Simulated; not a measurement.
# TiSe2 monolayer (2H): modes against biaxial strain in the plane of the sheet

Wanted: the shifts of the zone-centre modes of TiSe2 monolayer (2H) with strain.

Program: an electronic-structure code. Level of theory: DFT PBE, scalar-relativistic, plane waves, PAW; PAW set soft_1. Results are calculated unless marked as measured.

## (1) Starting point

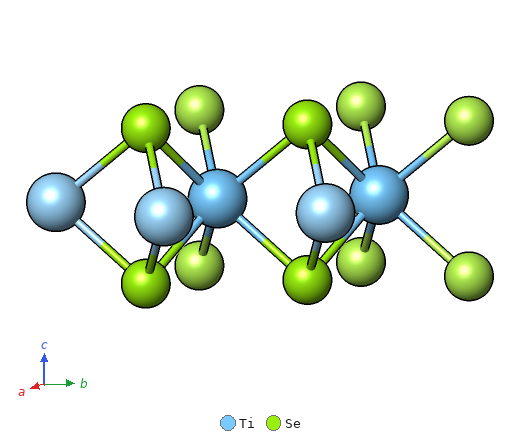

Start, viewed slightly off an axis; titanium blue, selenium green. 1×2×1 cells are drawn. Some periodic images of atoms are drawn too.

The cell holds 3 atoms: 1 Ti and 2 Se. Cell: a = 3.500 Å, b = 3.500 Å, c = 30.460 Å, α = 90.0°, β = 90.0°, γ = 120.0°. Vacuum lies along c. The height across the vacuum is the one that the program set for its solve, not the one typed.

## (2) A rough relaxation first

The start is far from rest, so a relaxation with loose tolerances brings it close first. The program lengthens the typed cell of 20.0 Å along the normal to 30.5 Å, as its cut-off of the electrostatics needs, and moves no atom.

Input file input.yaml:

```yaml
crystal:
  lattice:
    - [3.5, 0.0, 0.0]
    - [-1.75, 3.03109, 0.0]
    - [0.0, 0.0, 20.0]
  atoms:
    - { symbol: Ti, position: [0.333333, 0.666667, 0.5] }
    - { symbol: Se, position: [0.666667, 0.333333, 0.58325] }
    - { symbol: Se, position: [0.666667, 0.333333, 0.41675] }
  periodic: [true, true, false]
kpoints:
  mp_grid: { grid: [6, 6, 1] }
hamiltonian:
  xc: pbe
  pseudopotentials: { kind: paw, paw: { folder: soft_1 } }
scf:
  occupations: { method: gaussian, width: 0.1 }
output:
  forces: true
  stress: true
  eigenvalues: true
relax:
  adjacent_minimum: "off"
  f_tol: 0.05
  max_steps: 80
  cell: { stress_2d_tol: 0.02 }
```

The run is started by

```console
> dft run input.yaml --threads 4 --pin off --max-ram 16384MiB --backend cpu --events-out ev --progress --plain --runs-dir out
```

Numbers of over 12 decimals in the logs are rounded to 6 here.

Log:

```text
[...]
F+E_penalty+E_count = -13440.84877203 eV   max|allowed force component| = 1.495e-4 eV/Å   (the final SCF, on the basis selected at the relaxed cell)
  cell:  # Å, volume = 322.7750 Å³
    - [3.497999, 0, 0.0]
    - [-1.749000, 3.029356, 0.0]
    - [0.0, 0.0, 30.46]
  atoms:
    - { symbol: Ti, position: [0.333333, 0.666667, 0.328299] }
    - { symbol: Se, position: [0.666667, 0.333333, 0.381362] }
    - { symbol: Se, position: [0.666667, 0.333333, 0.275237] }
[key lines of the parts left out:]
SCF converged after 7 iterations
Free energy (F): -13440.848772 eV
Fermi energy:    -5.871961 eV
P = ½ c Tr σ = -0.0049 N/m
```

It took 13 s on 4 threads of Arm Neoverse V1, shared host; peak memory 0.61 GiB.

The steps of the relaxation:

```tsv
step	energy less that of the first step (eV)	largest force component (eV/Å)	volume (Å³)
1	0.0000	0.6079	323.14
2	0.0898	1.2893	330.25
3	-0.0299	0.0703	323.99
4	-0.0305	0.0031	323.22
5	-0.0305	0.0002	322.78
6*	-0.0305	0.0001	322.78
```

Relaxation steps marked * repeat the geometry before them on a plane-wave basis chosen anew for their cell, so energy and pressure can jump there. Relaxation step 2 was tried and not accepted.

Forces are held to the 12 operations that the run works with; a distortion that breaks them can't arise in this run.

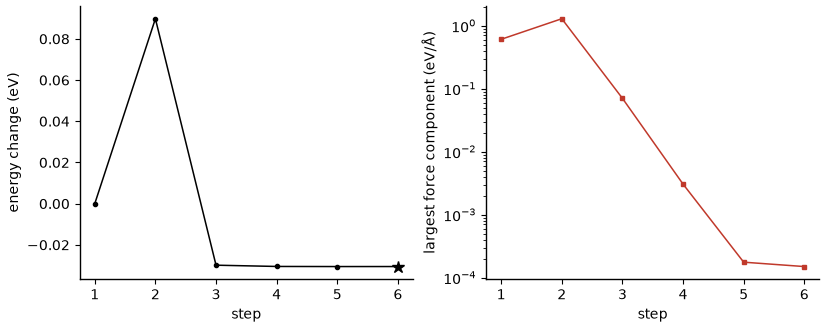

Energy and largest force along the relaxation. Stars mark steps on a basis chosen anew.

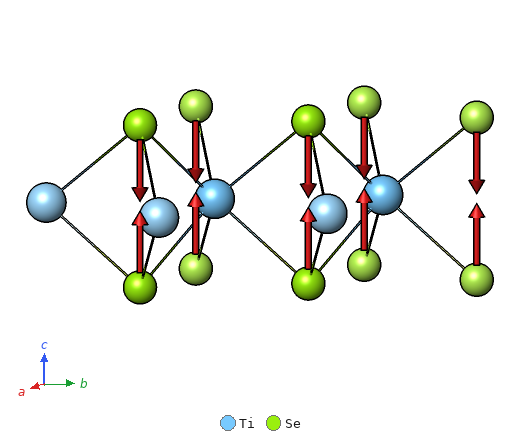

Displacements in the relaxation, exaggerated, measured against the changing cell; the longest in the cell stands for 0.05 Å. 1×2×1 cells are drawn. Some periodic images of atoms are drawn too.

```tsv
cell as run	before	after	change
a (Å)	3.500	3.498	-0.1 %
b (Å)	3.500	3.498	-0.1 %
```

The atoms that moved most (Å, along periodic axes as changes of fractional coordinates times the final cell, across vacuum about the mean position):

```tsv
atom	dx	dy	dz	length
Se3	0.000	0.000	0.049	0.049
Se2	0.000	0.000	-0.049	0.049
```

Final coordinates:

```
Ti Se
1.0
     3.49800    0.00000    0.00000
    -1.74900    3.02936    0.00000
     0.00000    0.00000   30.46000
Ti Se
1 2
Direct
  0.33333 0.66667 0.32830
  0.66667 0.33333 0.38136
  0.66667 0.33333 0.27524
```

A gap read on the k-mesh alone can miss the band edges.

Numbers from this step:

- gap on the k-mesh: 0.6381 eV
- area per atom: 3.532 Å²

The relaxation ends with a largest force component of 1.5e-4 eV/Å.

## (3) Relaxation

Harmonic phonons are second derivatives at a point where the forces vanish, and they are wanted at zero stress, so atoms and cell are relaxed first.

Input file input.yaml:

```yaml
crystal:
  lattice:
    - [3.49799905, 0.0, 0.0]
    - [-1.748999525, 3.0293560397, 0.0]
    - [0.0, 0.0, 30.46]
  atoms:
    - { symbol: Ti, position: [0.3333333333, 0.6666666667, 0.3282994091] }
    - { symbol: Se, position: [0.6666666667, 0.3333333333, 0.3813617492] }
    - { symbol: Se, position: [0.6666666667, 0.3333333333, 0.2752370689] }
  periodic: [true, true, false]
kpoints:
  mp_grid: { grid: [9, 9, 1] }
hamiltonian:
  xc: pbe
  pseudopotentials: { kind: paw, paw: { folder: soft_1 } }
scf:
  occupations: { method: gaussian, width: 0.02 }
output:
  forces: true
  stress: true
  eigenvalues: true
  write_density: true
  write_potential: true
  elf: true
  volumetric_format: npy
relax:
  adjacent_minimum: "off"
  f_tol: 0.005
  max_steps: 80
  cell: { stress_2d_tol: 0.02 }
```

Log:

```text
[...]
Crystal: 3 atoms, lattice volume = 322.775 Å³
Basis set: ecut = 420 eV, 6251 PW (Γ), exchange–correlation on 48×48×432 points (8 copies of the dense FFT grid, shifted against one another)
Bands: 27, of which v1, the nominal top of the filled ones, is band 22 counted from 1 (21 counted from 0)
Symmetry: 12 space group operations
[...]
k-points: 12 of 81 (time reversal used)
[...]
SCF iter   1: F=—  HF=-13441.308929 eV  |F-HF|=—  |Δ(HF+E_count)|=         —  Δρ=2.28e-2  dr2=2.02e0  ethr=3.10e-3  ⟨swp⟩=13.1  Hψ=1952  notcnv=0
[...]
SCF iter  10: F=-13440.854094 eV  HF=-13440.854094 eV  |F-HF|=5.55e-10  |Δ(HF+E_count)|=   3.19e-8  Δρ=1.96e-7  dr2=1.29e-10  ethr=1.21e-11  ⟨swp⟩=8.1  Hψ=1982  notcnv=0
SCF 1 converged in 10 iterations: F = -13440.854094 eV  dr2 = 1.29e-10
[...]
relax step   1: F+E_penalty+E_count = -13440.85409435 eV  Δ(F+E_penalty+E_count) = +0.000e0 eV  max|allowed force component| = 1.633e-2 eV/Å  Δτ_max = 0.0000 Å  P = -0.107 N/m  Ω = 322.775 Å³  fix = [c, alpha, beta]  reactions: c +0.000 N/m  (10 SCF iters, dr2 threshold 1.00e-7 eV, accepted)
Crystal: 3 atoms, lattice volume = 321.653 Å³
[...]
SCF iter   6: F=-13440.854078 eV  HF=-13440.854078 eV  |F-HF|=3.49e-8  |Δ(HF+E_count)|=   1.25e-7  Δρ=1.23e-6  dr2=8.25e-9  ethr=3.79e-11  ⟨swp⟩=12.4  Hψ=3020  notcnv=0
SCF 2 converged in 6 iterations: F = -13440.854078 eV  dr2 = 8.25e-9
[...]
relax step   2: F+E_penalty+E_count = -13440.85407793 eV  Δ(F+E_penalty+E_count) = +1.642e-5 eV  max|allowed force component| = 4.569e-2 eV/Å  Δτ_max = 0.0063 Å  P = -0.013 N/m  Ω = 321.653 Å³  energy of the carried Pulay correction = +2.976e-5 eV  fix = [c, alpha, beta]  (6 SCF iters, dr2 threshold 1.67e-8 eV, rejected (line search))
Crystal: 3 atoms, lattice volume = 322.228 Å³
[...]
SCF iter  10: F=-13440.854224 eV  HF=-13440.854224 eV  |F-HF|=2.91e-11  |Δ(HF+E_count)|=  1.82e-12  Δρ=6.90e-9  dr2=1.58e-13  ethr=1.00e-12  ⟨swp⟩=9.7  Hψ=1731  notcnv=0
SCF 3 converged in 10 iterations: F = -13440.854224 eV  dr2 = 1.58e-13
relax step   3: F+E_penalty+E_count = -13440.85422383 eV  Δ(F+E_penalty+E_count) = -1.295e-4 eV  max|allowed force component| = 4.302e-3 eV/Å  Δτ_max = 0.0023 Å  P = -0.049 N/m  Ω = 322.228 Å³  energy of the carried Pulay correction = +1.451e-5 eV  fix = [c, alpha, beta]  reactions: c +0.000 N/m  (10 SCF iters, accepted)
[...]
relax step   4: F+E_penalty+E_count = -13440.85424344 eV  Δ(F+E_penalty+E_count) = -1.961e-5 eV  max|allowed force component| = 5.085e-4 eV/Å  Δτ_max = 0.0001 Å  P = -0.006 N/m  Ω = 321.994 Å³  energy of the carried Pulay correction = +2.070e-5 eV  fix = [c, alpha, beta]  reactions: c +0.000 N/m  (6 SCF iters, dr2 threshold 3.40e-9 eV, accepted)
[...]
SCF iter   9: F=-13440.854216 eV  HF=-13440.854216 eV  |F-HF|=1.82e-11  |Δ(HF+E_count)|=  2.18e-11  Δρ=8.50e-9  dr2=5.95e-13  ethr=1.00e-12  ⟨swp⟩=6.0  Hψ=1277  notcnv=0
SCF 5 converged in 9 iterations: F = -13440.854216 eV  dr2 = 5.95e-13
relax step   5: F+E_penalty+E_count = -13440.85421609 eV  Δ(F+E_penalty+E_count) = +2.735e-5 eV  max|allowed force component| = 5.243e-4 eV/Å  Δτ_max = 0.0000 Å  P = -0.006 N/m  Ω = 321.994 Å³  fix = [c, alpha, beta]  reactions: c +0.000 N/m  stress off target by 6.09e-3 N/m on what of the cell is left free  SCF on the basis re-selected at this cell (its energy is not comparable with the rows above)  (9 SCF iters)
[...]
SCF converged after 9 iterations
Free energy (F): -13440.854216 eV
[...]
Internal energy: -13440.854216 eV  (E = F + TS)
E sigma→0 (E₀):  -13440.854216 eV
Fermi energy:    -5.867377 eV
[...]
--- Forces (eV/Å), atoms counted from 1 ---
  atom   1  Ti     0.00000000    -0.00000000    -0.00000000
  atom   2  Se     0.00000000     0.00000000     0.00052428
  atom   3  Se     0.00000000    -0.00000000    -0.00052428
  max |Σ_I F_I| component: 1.33e-16 eV/Å
--- 2D stress c σ (N/m, compression-positive) ---
       -0.006092       0.000000       0.000000
       -0.000000      -0.006092      -0.000000
        0.000000       0.000000       0.000000
  P = ½ c Tr σ = -0.0061 N/m
--- Band table (eV; the first three rows and the last of 12) ---
  k-point 0: bands = [... 18 lower, -7.0352, -6.7379, -6.1730, -6.1730, -4.6846, -3.0489, -3.0489, -2.8629, ... 1 higher]
  k-point 1: bands = [... 18 lower, -6.9971, -6.9656, -6.3841, -6.2254, -4.7950, -3.3306, -3.2214, -3.0465, ... 1 higher]
  k-point 2: bands = [... 18 lower, -7.7525, -6.8259, -6.7922, -6.4356, -5.1665, -3.4983, -3.4229, -3.3424, ... 1 higher]
  k-point 11: bands = [... 18 lower, -9.1618, -8.5519, -8.1665, -6.7011, -4.9464, -4.0732, -3.1102, -2.9152, ... 1 higher]
--- Relaxed structure (4 steps of the walk, 3 accepted, 1 SCFs on fresh bases) ---
[...]
cell:  # Å, volume = 321.9942 Å³
    - [3.493765, 0.0, 0.0]
    - [-1.746883, 3.025689, 0.0]
    - [0.0, 0.0, 30.46]
  atoms:
    - { symbol: Ti, position: [0.333333, 0.666667, 0.328299] }
    - { symbol: Se, position: [0.666667, 0.333333, 0.381435] }
    - { symbol: Se, position: [0.666667, 0.333333, 0.275163] }
```

Run time: 20 s. Hardware: 4 threads; peak memory 0.63 GiB.

The steps of the relaxation:

```tsv
step	energy less that of the first step (eV)	largest force component (eV/Å)	volume (Å³)
1	0.0000	0.0163	322.78
2	0.0000	0.0457	321.65
3	-0.0001	0.0043	322.23
4	-0.0001	0.0005	321.99
5*	-0.0001	0.0005	321.99
```

Relaxation steps marked * repeat the geometry before them on a plane-wave basis chosen anew for their cell, so energy and pressure can jump there. Relaxation step 2 was tried and not accepted.

Forces are held to the 12 operations that the run works with; a distortion that breaks them can't arise in this run.

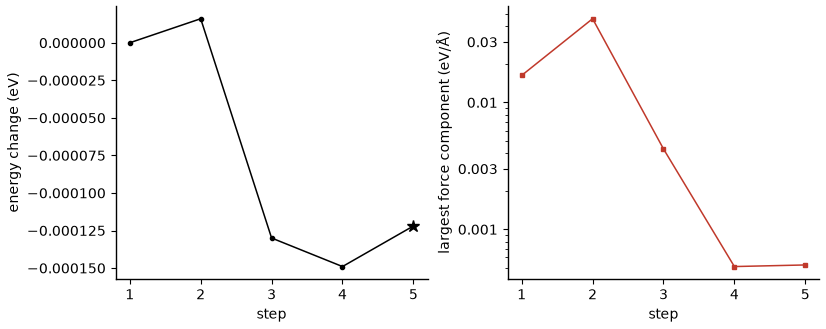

Energy and largest force along the relaxation. Stars mark steps on a basis chosen anew.

```tsv
cell as run	before	after	change
a (Å)	3.498	3.494	-0.1 %
b (Å)	3.498	3.494	-0.1 %
```

Final coordinates:

```xyz
3
Lattice="3.4938 0.0000 0.0000 -1.7469 3.0257 0.0000 0.0000 0.0000 30.4600" Properties=species:S:1:pos:R:3
Ti    0.0000    2.0171   10.0000
Se    1.7469    1.0086   11.6185
Se    1.7469    1.0086    8.3815
```

This step gave:

```yaml
gap_on_the_k_mesh: 0.6119 eV
area_per_atom: 3.524 Å²
```

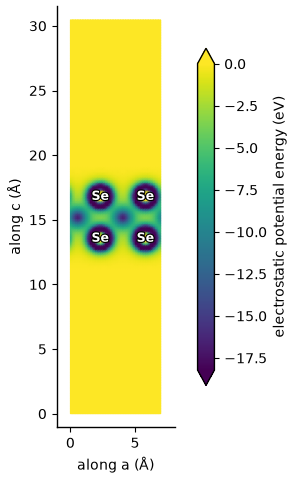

Electrostatic potential energy in the ac plane at fractional y = 0.333, with atoms of Se within 0.2 Å of it. With pseudopotentials it is smooth inside the atoms' cores, unlike the true potential.

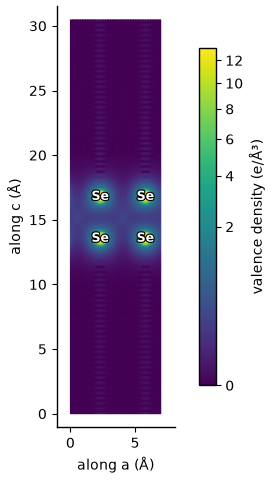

Valence density in the ac plane at fractional y = 0.333, with atoms of Se within 0.2 Å of it. It is the smooth field of the valence electrons, not physical close to the nuclei. The colour scale is stretched toward low values.

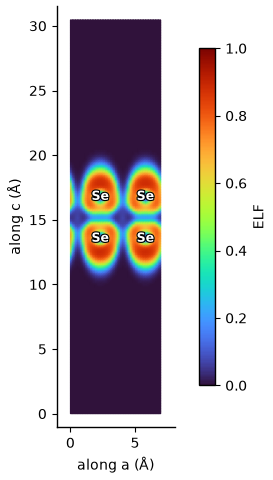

ELF in the ac plane at fractional y = 0.333, with atoms of Se within 0.2 Å of it. It is the smooth field of the valence electrons, not physical close to the nuclei.

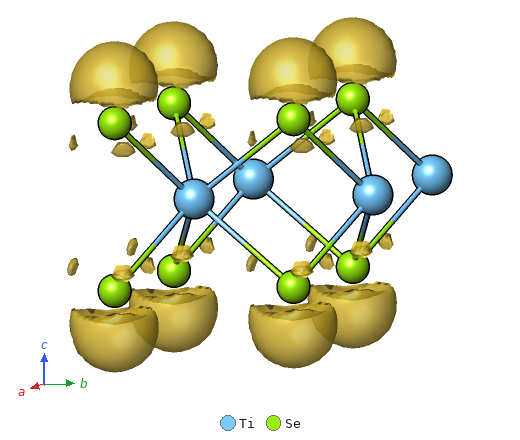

Surface of ELF = 0.8. 2×2×1 cells are drawn.

## (4) Tight relaxation

Phonons need small forces and stress, so the relaxation is finished with tight tolerances on 9×9×1 k points.

input.yaml, the sections that differ from step 3:

```yaml
crystal:
  lattice:
    - [3.4937652913, 0.0, 0.0]
    - [-1.7468826457, 3.0256894971, 0.0]
    - [0.0, 0.0, 30.46]
  atoms:
    - { symbol: Ti, position: [0.3333333333, 0.6666666667, 0.3282994091] }
    - { symbol: Se, position: [0.6666666667, 0.3333333333, 0.381435443] }
    - { symbol: Se, position: [0.6666666667, 0.3333333333, 0.2751633751] }
  periodic: [true, true, false]
scf:
  occupations: { method: fixed }
relax:
  adjacent_minimum: "off"
  f_tol: 0.001
  max_steps: 60
  cell: { stress_2d_tol: 0.002 }
# kpoints, hamiltonian, output: as in step 3
```

Log:

```text
[...]
Crystal: 3 atoms, lattice volume = 321.994 Å³
Basis set: ecut = 420 eV, 6251 PW (Γ), exchange–correlation on 48×48×432 points (8 copies of the dense FFT grid, shifted against one another)
Bands: 27, of which v1, the nominal top of the filled ones, is band 22 counted from 1 (21 counted from 0)
Symmetry: 12 space group operations
[...]
k-points: 12 of 81 (time reversal used)
[...]
--- Relaxed structure (3 steps of the walk, 3 accepted, 1 SCFs on fresh bases) ---
[...]
cell:  # Å, volume = 321.9577 Å³
    - [3.493568, 2.886595349564893e-11, 0.0]
    - [-1.746784, 3.025518, 0.0]
    - [0.0, 0.0, 30.46]
  atoms:
    - { symbol: Ti, position: [0.333333, 0.666667, 0.328299] }
    - { symbol: Se, position: [0.666667, 0.333333, 0.381439] }
    - { symbol: Se, position: [0.666667, 0.333333, 0.275160] }
[key lines of the parts left out:]
SCF converged after 10 iterations
Free energy (F): -13440.854217 eV
Fermi energy:    -6.172231 eV
P = ½ c Tr σ = -0.0015 N/m
```

Wall time 16 s (4 threads); peak memory 0.63 GiB; 60 s of CPU time.

Little changed from the start: no atom moved by 0.005 Å and no cell edge by 0.1 %.

Numbers from this step:

- gap on the k-mesh: 0.6113 eV
- area per atom: 3.523 Å²

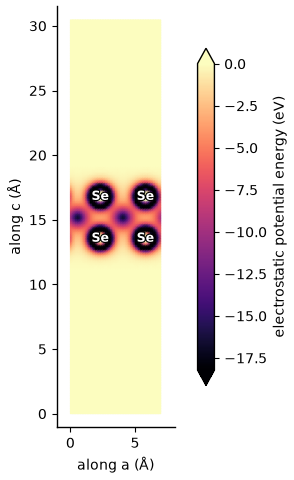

Electrostatic potential energy in the ac plane at fractional y = 0.333, with atoms of Se within 0.2 Å of it. With pseudopotentials it is smooth inside the atoms' cores, unlike the true potential.

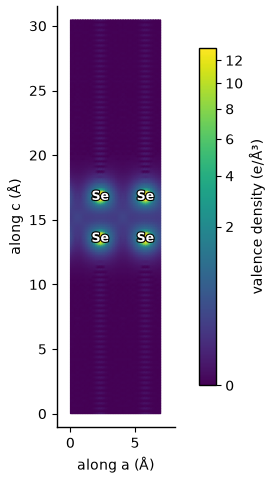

Valence density in the ac plane at fractional y = 0.333, with atoms of Se within 0.2 Å of it. It is the smooth field of the valence electrons, not physical close to the nuclei. The colour scale is stretched toward low values.

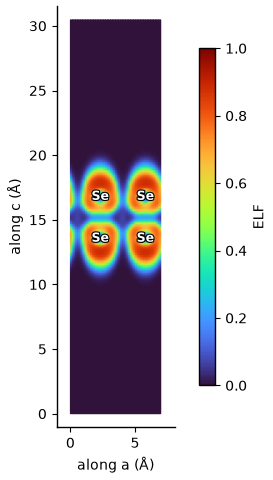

ELF in the ac plane at fractional y = 0.333, with atoms of Se within 0.2 Å of it. It is the smooth field of the valence electrons, not physical close to the nuclei.

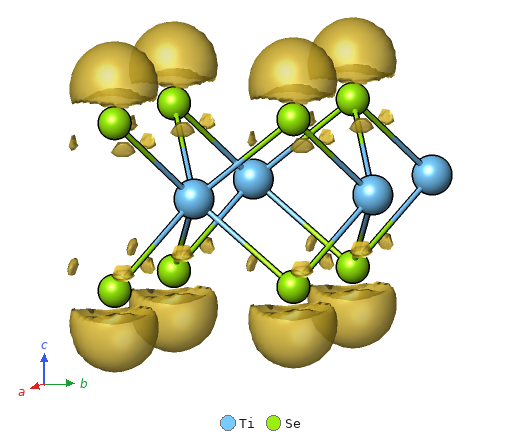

Surface of ELF = 0.8. 2×2×1 cells are drawn.

The largest force component left is 0.34 meV/Å, within the tolerances set.

(Part 1 of 2 ends here.)

[Logs are printed without paths, hosts, clocks, repeated set-up lines and the standing remarks that a program may print on its own settings, such as how far it seeks lower states.]

[Hosts, paths, dates, database ids (printed as entryN), source tags and the programs' standing remarks are cut or masked in the printed files.]
